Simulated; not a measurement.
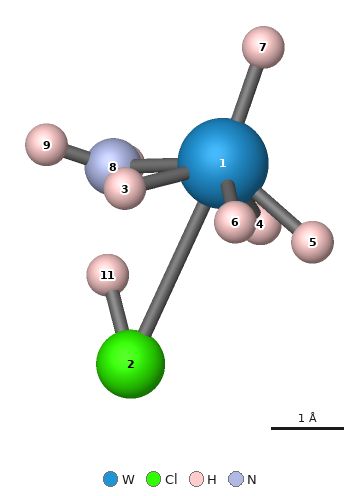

**Figure 1.** The starting structure (ball-and-stick view, seen at a tilt; atoms are numbered from 1 in the order of the input). Sticks mark near contacts. Bond lengths as drawn: Cl–H 1.41 Å, Cl–W 3.15 Å, H–N 1.02 Å, H–W 1.67 to 1.73 Å and N–W 2.04 Å.

Run report: WNH$_{8}$Cl, molecular dynamics (part 1 of 3)

The run: molecular dynamics of WNH$_{8}$Cl. Method and program: RKS r2SCAN-D4/def2-SVP.

It belongs to a series of runs on one base structure; here: dynamics from the highest image of the converged band. Figures and captions count atoms from 1; the log counts them from 0 in places.

### What the program printed
```
Engine: dft, aarch64-unknown-linux-gnu
Functional definition: r2SCAN
  parameter k0 = 0.174
  parameter k1 = 0.065
  parameter a1 = 4.9479
  exchange = r2scan_x(k0 = k0, k1 = k1, a1 = a1)
  correlation = r2scan_c
1138 factors; their error is unknown
mean field evaluation 1: about -15955.1614 eV, gradient 5.2e1 eV
mean field evaluation 2: about -15924.8194 eV, gradient 1.2e2 eV
mean field evaluation 4: about -15959.9247 eV, gradient 1.8e1 eV
mean field evaluation 8: about -15960.8152 eV, gradient 2.5e-1 eV
mean field evaluation 16: about -15960.7584 eV, gradient 4.0e-4 eV
mean field -15960.75836364 eV, -586.5470512734 hartree, gradient 2.4e-5 eV, S^2 0.000000; 0 other end points of the search recorded, 0 dependent functions left out
the calculation of the forces begins
reference -15960.75838174 eV, -586.5470519382 hartree; 23, 23 occupied and 81, 81 virtual orbitals, 1138 factors
md step     0: t =     0.00 fs  T =   300.0 K  F+E_penalty+E_count = -15960.82095069 eV  E_kin = 0.349002 eV  conserved = -15960.47194869 eV  (30 SCF iters)
these checks for a lower state are left out or cut short: starts, cluster_reference, orbital_swaps, neighbouring_geometries, increment
1138 factors; their error is unknown
mean field -15960.75217283 eV, -586.5468237650 hartree, gradient 2.6e-5 eV, S^2 0.000000; 0 other end points of the search recorded, 0 dependent functions left out
the calculation of the forces begins
reference -15960.75219086 eV, -586.5468244276 hartree; 23, 23 occupied and 81, 81 virtual orbitals, 1138 factors
md step     1: t =     0.50 fs  T =   294.7 K  F+E_penalty+E_count = -15960.81477639 eV  E_kin = 0.342857 eV  conserved = -15960.47191982 eV  (32 SCF iters, 7 dispersion substeps)
[... from here on the SCF iterations and repeated set-up lines of each step are left out, up to the last step ...]
md step     2: t =     1.00 fs  T =   279.6 K  F+E_penalty+E_count = -15960.79700387 eV  E_kin = 0.325234 eV  conserved = -15960.47177020 eV  (32 SCF iters, 7 dispersion substeps)
md step     3: t =     1.50 fs  T =   256.7 K  F+E_penalty+E_count = -15960.77013486 eV  E_kin = 0.298605 eV  conserved = -15960.47152936 eV  (33 SCF iters, 7 dispersion substeps)
md step     4: t =     2.00 fs  T =   229.4 K  F+E_penalty+E_count = -15960.73808985 eV  E_kin = 0.266845 eV  conserved = -15960.47124524 eV  (31 SCF iters, 7 dispersion substeps)
md step     5: t =     2.50 fs  T =   201.5 K  F+E_penalty+E_count = -15960.70543532 eV  E_kin = 0.234459 eV  conserved = -15960.47097603 eV  (33 SCF iters, 7 dispersion substeps)
md step     6: t =     3.00 fs  T =   176.8 K  F+E_penalty+E_count = -15960.67646067 eV  E_kin = 0.205682 eV  conserved = -15960.47077872 eV  (32 SCF iters, 7 dispersion substeps)
md step     7: t =     3.50 fs  T =   157.8 K  F+E_penalty+E_count = -15960.65429233 eV  E_kin = 0.183599 eV  conserved = -15960.47069380 eV  (33 SCF iters, 7 dispersion substeps)
md step     8: t =     4.00 fs  T =   145.7 K  F+E_penalty+E_count = -15960.64028084 eV  E_kin = 0.169550 eV  conserved = -15960.47073054 eV  (33 SCF iters, 7 dispersion substeps)
md step     9: t =     4.50 fs  T =   140.1 K  F+E_penalty+E_count = -15960.63387475 eV  E_kin = 0.163013 eV  conserved = -15960.47086142 eV  (34 SCF iters, 7 dispersion substeps)
md step    10: t =     5.00 fs  T =   139.3 K  F+E_penalty+E_count = -15960.63305348 eV  E_kin = 0.162022 eV  conserved = -15960.47103179 eV  (32 SCF iters, 7 dispersion substeps)
md step    11: t =     5.50 fs  T =   141.0 K  F+E_penalty+E_count = -15960.63516059 eV  E_kin = 0.163977 eV  conserved = -15960.47118359 eV  (34 SCF iters, 7 dispersion substeps)
md step    12: t =     6.00 fs  T =   143.1 K  F+E_penalty+E_count = -15960.63777975 eV  E_kin = 0.166498 eV  conserved = -15960.47128152 eV  (34 SCF iters, 7 dispersion substeps)
md step    13: t =     6.50 fs  T =   144.4 K  F+E_penalty+E_count = -15960.63926924 eV  E_kin = 0.167944 eV  conserved = -15960.47132560 eV  (33 SCF iters, 7 dispersion substeps)
md step    14: t =     7.00 fs  T =   143.9 K  F+E_penalty+E_count = -15960.63877384 eV  E_kin = 0.167433 eV  conserved = -15960.47134130 eV  (33 SCF iters, 7 dispersion substeps)
md step    15: t =     7.50 fs  T =   141.4 K  F+E_penalty+E_count = -15960.63586355 eV  E_kin = 0.164510 eV  conserved = -15960.47135400 eV  (34 SCF iters, 7 dispersion substeps)
md step    16: t =     8.00 fs  T =   136.5 K  F+E_penalty+E_count = -15960.63017513 eV  E_kin = 0.158808 eV  conserved = -15960.47136736 eV  (33 SCF iters, 7 dispersion substeps)
md step    17: t =     8.50 fs  T =   128.9 K  F+E_penalty+E_count = -15960.62137310 eV  E_kin = 0.150011 eV  conserved = -15960.47136162 eV  (34 SCF iters, 7 dispersion substeps)
md step    18: t =     9.00 fs  T =   118.7 K  F+E_penalty+E_count = -15960.60945287 eV  E_kin = 0.138142 eV  conserved = -15960.47131121 eV  (32 SCF iters, 7 dispersion substeps)
md step    19: t =     9.50 fs  T =   106.5 K  F+E_penalty+E_count = -15960.59513143 eV  E_kin = 0.123927 eV  conserved = -15960.47120469 eV  (33 SCF iters, 7 dispersion substeps)
md step    20: t =    10.00 fs  T =    93.7 K  F+E_penalty+E_count = -15960.58002506 eV  E_kin = 0.108972 eV  conserved = -15960.47105325 eV  (34 SCF iters, 7 dispersion substeps)
md step    21: t =    10.50 fs  T =    82.2 K  F+E_penalty+E_count = -15960.56647553 eV  E_kin = 0.095589 eV  conserved = -15960.47088678 eV  (34 SCF iters, 7 dispersion substeps)
md step    22: t =    11.00 fs  T =    74.2 K  F+E_penalty+E_count = -15960.55708479 eV  E_kin = 0.086343 eV  conserved = -15960.47074182 eV  (35 SCF iters, 7 dispersion substeps)
md step    23: t =    11.50 fs  T =    71.8 K  F+E_penalty+E_count = -15960.55413284 eV  E_kin = 0.083482 eV  conserved = -15960.47065100 eV  (34 SCF iters, 7 dispersion substeps)
md step    24: t =    12.00 fs  T =    76.0 K  F+E_penalty+E_count = -15960.55905304 eV  E_kin = 0.088418 eV  conserved = -15960.47063547 eV  (34 SCF iters, 7 dispersion substeps)
md step    25: t =    12.50 fs  T =    87.2 K  F+E_penalty+E_count = -15960.57209033 eV  E_kin = 0.101390 eV  conserved = -15960.47070062 eV  (34 SCF iters, 7 dispersion substeps)
md step    26: t =    13.00 fs  T =   104.3 K  F+E_penalty+E_count = -15960.59221121 eV  E_kin = 0.121376 eV  conserved = -15960.47083561 eV  (34 SCF iters, 7 dispersion substeps)
md step    27: t =    13.50 fs  T =   125.7 K  F+E_penalty+E_count = -15960.61728322 eV  E_kin = 0.146269 eV  conserved = -15960.47101419 eV  (33 SCF iters, 7 dispersion substeps)
md step    28: t =    14.00 fs  T =   149.0 K  F+E_penalty+E_count = -15960.64449747 eV  E_kin = 0.173297 eV  conserved = -15960.47120033 eV  (33 SCF iters, 7 dispersion substeps)
md step    29: t =    14.50 fs  T =   171.6 K  F+E_penalty+E_count = -15960.67094235 eV  E_kin = 0.199584 eV  conserved = -15960.47135826 eV  (33 SCF iters, 7 dispersion substeps)
md step    30: t =    15.00 fs  T =   191.4 K  F+E_penalty+E_count = -15960.69416578 eV  E_kin = 0.222701 eV  conserved = -15960.47146499 eV  (33 SCF iters, 7 dispersion substeps)
md step    31: t =    15.50 fs  T =   207.2 K  F+E_penalty+E_count = -15960.71252798 eV  E_kin = 0.241007 eV  conserved = -15960.47152083 eV  (32 SCF iters, 7 dispersion substeps)
md step    32: t =    16.00 fs  T =   218.0 K  F+E_penalty+E_count = -15960.72520136 eV  E_kin = 0.253655 eV  conserved = -15960.47154614 eV  (33 SCF iters, 7 dispersion substeps)
md step    33: t =    16.50 fs  T =   223.8 K  F+E_penalty+E_count = -15960.73186391 eV  E_kin = 0.260300 eV  conserved = -15960.47156419 eV  (32 SCF iters, 7 dispersion substeps)
md step    34: t =    17.00 fs  T =   224.2 K  F+E_penalty+E_count = -15960.73234615 eV  E_kin = 0.260766 eV  conserved = -15960.47158010 eV  (32 SCF iters, 7 dispersion substeps)
md step    35: t =    17.50 fs  T =   219.2 K  F+E_penalty+E_count = -15960.72655335 eV  E_kin = 0.254982 eV  conserved = -15960.47157128 eV  (33 SCF iters, 7 dispersion substeps)
md step    36: t =    18.00 fs  T =   209.1 K  F+E_penalty+E_count = -15960.71479124 eV  E_kin = 0.243289 eV  conserved = -15960.47150231 eV  (32 SCF iters, 7 dispersion substeps)
md step    37: t =    18.50 fs  T =   195.1 K  F+E_penalty+E_count = -15960.69827954 eV  E_kin = 0.226927 eV  conserved = -15960.47135287 eV  (33 SCF iters, 7 dispersion substeps)
md step    38: t =    19.00 fs  T =   179.1 K  F+E_penalty+E_count = -15960.67944071 eV  E_kin = 0.208302 eV  conserved = -15960.47113884 eV  (34 SCF iters, 7 dispersion substeps)
md step    39: t =    19.50 fs  T =   164.0 K  F+E_penalty+E_count = -15960.66165366 eV  E_kin = 0.190742 eV  conserved = -15960.47091121 eV  (33 SCF iters, 7 dispersion substeps)
md step    40: t =    20.00 fs  T =   152.8 K  F+E_penalty+E_count = -15960.64847753 eV  E_kin = 0.177742 eV  conserved = -15960.47073603 eV  (34 SCF iters, 7 dispersion substeps)
md step    41: t =    20.50 fs  T =   147.8 K  F+E_penalty+E_count = -15960.64264231 eV  E_kin = 0.171975 eV  conserved = -15960.47066761 eV  (35 SCF iters, 7 dispersion substeps)
md step    42: t =    21.00 fs  T =   150.0 K  F+E_penalty+E_count = -15960.64521290 eV  E_kin = 0.174485 eV  conserved = -15960.47072806 eV  (33 SCF iters, 7 dispersion substeps)
md step    43: t =    21.50 fs  T =   158.5 K  F+E_penalty+E_count = -15960.65523836 eV  E_kin = 0.184337 eV  conserved = -15960.47090133 eV  (32 SCF iters, 7 dispersion substeps)
md step    44: t =    22.00 fs  T =   170.9 K  F+E_penalty+E_count = -15960.66998385 eV  E_kin = 0.198842 eV  conserved = -15960.47114147 eV  (33 SCF iters, 7 dispersion substeps)
md step    45: t =    22.50 fs  T =   184.2 K  F+E_penalty+E_count = -15960.68563238 eV  E_kin = 0.214244 eV  conserved = -15960.47138836 eV  (33 SCF iters, 7 dispersion substeps)
md step    46: t =    23.00 fs  T =   194.8 K  F+E_penalty+E_count = -15960.69822372 eV  E_kin = 0.226640 eV  conserved = -15960.47158354 eV  (33 SCF iters, 7 dispersion substeps)
md step    47: t =    23.50 fs  T =   200.2 K  F+E_penalty+E_count = -15960.70458184 eV  E_kin = 0.232899 eV  conserved = -15960.47168281 eV  (33 SCF iters, 7 dispersion substeps)
md step    48: t =    24.00 fs  T =   198.9 K  F+E_penalty+E_count = -15960.70302184 eV  E_kin = 0.231356 eV  conserved = -15960.47166632 eV  (32 SCF iters, 7 dispersion substeps)
md step    49: t =    24.50 fs  T =   190.9 K  F+E_penalty+E_count = -15960.69367411 eV  E_kin = 0.222130 eV  conserved = -15960.47154444 eV  (33 SCF iters, 7 dispersion substeps)
md step    50: t =    25.00 fs  T =   177.9 K  F+E_penalty+E_count = -15960.67832881 eV  E_kin = 0.206972 eV  conserved = -15960.47135671 eV  (33 SCF iters, 7 dispersion substeps)
md step    51: t =    25.50 fs  T =   162.2 K  F+E_penalty+E_count = -15960.65982451 eV  E_kin = 0.188665 eV  conserved = -15960.47115926 eV  (33 SCF iters, 7 dispersion substeps)
md step    52: t =    26.00 fs  T =   146.3 K  F+E_penalty+E_count = -15960.64118383 eV  E_kin = 0.170182 eV  conserved = -15960.47100201 eV  (33 SCF iters, 7 dispersion substeps)
md step    53: t =    26.50 fs  T =   132.3 K  F+E_penalty+E_count = -15960.62484225 eV  E_kin = 0.153934 eV  conserved = -15960.47090815 eV  (33 SCF iters, 7 dispersion substeps)
md step    54: t =    27.00 fs  T =   121.6 K  F+E_penalty+E_count = -15960.61227777 eV  E_kin = 0.141408 eV  conserved = -15960.47086988 eV  (33 SCF iters, 7 dispersion substeps)
md step    55: t =    27.50 fs  T =   114.5 K  F+E_penalty+E_count = -15960.60411294 eV  E_kin = 0.133251 eV  conserved = -15960.47086145 eV  (33 SCF iters, 7 dispersion substeps)
md step    56: t =    28.00 fs  T =   111.4 K  F+E_penalty+E_count = -15960.60049501 eV  E_kin = 0.129636 eV  conserved = -15960.47085939 eV  (32 SCF iters, 7 dispersion substeps)
md step    57: t =    28.50 fs  T =   112.3 K  F+E_penalty+E_count = -15960.60145373 eV  E_kin = 0.130598 eV  conserved = -15960.47085540 eV  (36 SCF iters, 7 dispersion substeps)
md step    58: t =    29.00 fs  T =   117.1 K  F+E_penalty+E_count = -15960.60703766 eV  E_kin = 0.136181 eV  conserved = -15960.47085661 eV  (35 SCF iters, 7 dispersion substeps)
md step    59: t =    29.50 fs  T =   125.8 K  F+E_penalty+E_count = -15960.61721194 eV  E_kin = 0.146333 eV  conserved = -15960.47087849 eV  (30 SCF iters, 7 dispersion substeps)
md step    60: t =    30.00 fs  T =   138.1 K  F+E_penalty+E_count = -15960.63162314 eV  E_kin = 0.160687 eV  conserved = -15960.47093598 eV  (35 SCF iters, 7 dispersion substeps)
md step    61: t =    30.50 fs  T =   153.3 K  F+E_penalty+E_count = -15960.64936663 eV  E_kin = 0.178330 eV  conserved = -15960.47103710 eV  (34 SCF iters, 7 dispersion substeps)
md step    62: t =    31.00 fs  T =   169.9 K  F+E_penalty+E_count = -15960.66886047 eV  E_kin = 0.197681 eV  conserved = -15960.47117983 eV  (34 SCF iters, 7 dispersion substeps)
md step    63: t =    31.50 fs  T =   186.1 K  F+E_penalty+E_count = -15960.68788591 eV  E_kin = 0.216537 eV  conserved = -15960.47134912 eV  (34 SCF iters, 7 dispersion substeps)
md step    64: t =    32.00 fs  T =   199.7 K  F+E_penalty+E_count = -15960.70382830 eV  E_kin = 0.232310 eV  conserved = -15960.47151808 eV  (32 SCF iters, 7 dispersion substeps)
md step    65: t =    32.50 fs  T =   208.4 K  F+E_penalty+E_count = -15960.71411079 eV  E_kin = 0.242461 eV  conserved = -15960.47165010 eV  (33 SCF iters, 7 dispersion substeps)
md step    66: t =    33.00 fs  T =   210.7 K  F+E_penalty+E_count = -15960.71677088 eV  E_kin = 0.245063 eV  conserved = -15960.47170739 eV  (32 SCF iters, 7 dispersion substeps)
md step    67: t =    33.50 fs  T =   205.8 K  F+E_penalty+E_count = -15960.71104937 eV  E_kin = 0.239387 eV  conserved = -15960.47166237 eV  (33 SCF iters, 7 dispersion substeps)
md step    68: t =    34.00 fs  T =   194.5 K  F+E_penalty+E_count = -15960.69779746 eV  E_kin = 0.226285 eV  conserved = -15960.47151248 eV  (32 SCF iters, 7 dispersion substeps)
md step    69: t =    34.50 fs  T =   179.0 K  F+E_penalty+E_count = -15960.67948906 eV  E_kin = 0.208202 eV  conserved = -15960.47128747 eV  (33 SCF iters, 7 dispersion substeps)
md step    70: t =    35.00 fs  T =   162.2 K  F+E_penalty+E_count = -15960.65973794 eV  E_kin = 0.188695 eV  conserved = -15960.47104334 eV  (33 SCF iters, 7 dispersion substeps)
md step    71: t =    35.50 fs  T =   147.5 K  F+E_penalty+E_count = -15960.64242587 eV  E_kin = 0.171585 eV  conserved = -15960.47084137 eV  (33 SCF iters, 7 dispersion substeps)
md step    72: t =    36.00 fs  T =   137.6 K  F+E_penalty+E_count = -15960.63075156 eV  E_kin = 0.160025 eV  conserved = -15960.47072664 eV  (34 SCF iters, 7 dispersion substeps)
md step    73: t =    36.50 fs  T =   133.9 K  F+E_penalty+E_count = -15960.62653852 eV  E_kin = 0.155824 eV  conserved = -15960.47071473 eV  (35 SCF iters, 7 dispersion substeps)
md step    74: t =    37.00 fs  T =   136.8 K  F+E_penalty+E_count = -15960.62999584 eV  E_kin = 0.159203 eV  conserved = -15960.47079313 eV  (35 SCF iters, 7 dispersion substeps)
md step    75: t =    37.50 fs  T =   145.3 K  F+E_penalty+E_count = -15960.63991027 eV  E_kin = 0.168979 eV  conserved = -15960.47093148 eV  (35 SCF iters, 7 dispersion substeps)
md step    76: t =    38.00 fs  T =   157.3 K  F+E_penalty+E_count = -15960.65411500 eV  E_kin = 0.183022 eV  conserved = -15960.47109303 eV  (35 SCF iters, 7 dispersion substeps)
md step    77: t =    38.50 fs  T =   170.9 K  F+E_penalty+E_count = -15960.67005676 eV  E_kin = 0.198813 eV  conserved = -15960.47124393 eV  (31 SCF iters, 7 dispersion substeps)
md step    78: t =    39.00 fs  T =   183.9 K  F+E_penalty+E_count = -15960.68531462 eV  E_kin = 0.213954 eV  conserved = -15960.47136070 eV  (32 SCF iters, 7 dispersion substeps)
md step    79: t =    39.50 fs  T =   194.7 K  F+E_penalty+E_count = -15960.69796437 eV  E_kin = 0.226531 eV  conserved = -15960.47143294 eV  (33 SCF iters, 7 dispersion substeps)
md step    80: t =    40.00 fs  T =   202.2 K  F+E_penalty+E_count = -15960.70674170 eV  E_kin = 0.235279 eV  conserved = -15960.47146295 eV  (33 SCF iters, 7 dispersion substeps)
md step    81: t =    40.50 fs  T =   205.9 K  F+E_penalty+E_count = -15960.71101973 eV  E_kin = 0.239559 eV  conserved = -15960.47146040 eV  (32 SCF iters, 7 dispersion substeps)
md step    82: t =    41.00 fs  T =   205.7 K  F+E_penalty+E_count = -15960.71067911 eV  E_kin = 0.239244 eV  conserved = -15960.47143505 eV  (32 SCF iters, 7 dispersion substeps)
md step    83: t =    41.50 fs  T =   201.6 K  F+E_penalty+E_count = -15960.70597558 eV  E_kin = 0.234584 eV  conserved = -15960.47139138 eV  (32 SCF iters, 7 dispersion substeps)
md step    84: t =    42.00 fs  T =   194.4 K  F+E_penalty+E_count = -15960.69748442 eV  E_kin = 0.226157 eV  conserved = -15960.47132755 eV  (33 SCF iters, 7 dispersion substeps)
md step    85: t =    42.50 fs  T =   184.7 K  F+E_penalty+E_count = -15960.68613603 eV  E_kin = 0.214897 eV  conserved = -15960.47123894 eV  (33 SCF iters, 7 dispersion substeps)
md step    86: t =    43.00 fs  T =   173.8 K  F+E_penalty+E_count = -15960.67327768 eV  E_kin = 0.202150 eV  conserved = -15960.47112728 eV  (32 SCF iters, 7 dispersion substeps)
md step    87: t =    43.50 fs  T =   163.0 K  F+E_penalty+E_count = -15960.66063668 eV  E_kin = 0.189630 eV  conserved = -15960.47100654 eV  (32 SCF iters, 7 dispersion substeps)
md step    88: t =    44.00 fs  T =   154.0 K  F+E_penalty+E_count = -15960.65009160 eV  E_kin = 0.179189 eV  conserved = -15960.47090214 eV  (32 SCF iters, 7 dispersion substeps)
md step    89: t =    44.50 fs  T =   148.2 K  F+E_penalty+E_count = -15960.64326854 eV  E_kin = 0.172427 eV  conserved = -15960.47084127 eV  (33 SCF iters, 7 dispersion substeps)
md step    90: t =    45.00 fs  T =   146.4 K  F+E_penalty+E_count = -15960.64111992 eV  E_kin = 0.170281 eV  conserved = -15960.47083857 eV  (34 SCF iters, 7 dispersion substeps)
md step    91: t =    45.50 fs  T =   148.5 K  F+E_penalty+E_count = -15960.64369762 eV  E_kin = 0.172809 eV  conserved = -15960.47088815 eV  (32 SCF iters, 7 dispersion substeps)
md step    92: t =    46.00 fs  T =   154.1 K  F+E_penalty+E_count = -15960.65023300 eV  E_kin = 0.179264 eV  conserved = -15960.47096928 eV  (34 SCF iters, 7 dispersion substeps)
md step    93: t =    46.50 fs  T =   161.9 K  F+E_penalty+E_count = -15960.65944859 eV  E_kin = 0.188389 eV  conserved = -15960.47105918 eV  (34 SCF iters, 7 dispersion substeps)
```

Timing: the r2SCAN-D4/def2-SVP dynamics run behind this (11 atoms in its input) needed 7.9 min (wall time) on 4 threads of Arm Neoverse V1, with a peak memory of 0.19 GiB. The command was `dft run input.yaml --threads 4 --pin off --max-ram 5120MiB --backend cpu --events-out ev --progress --plain --runs-dir out`. The host was shared, and the program was a development build.
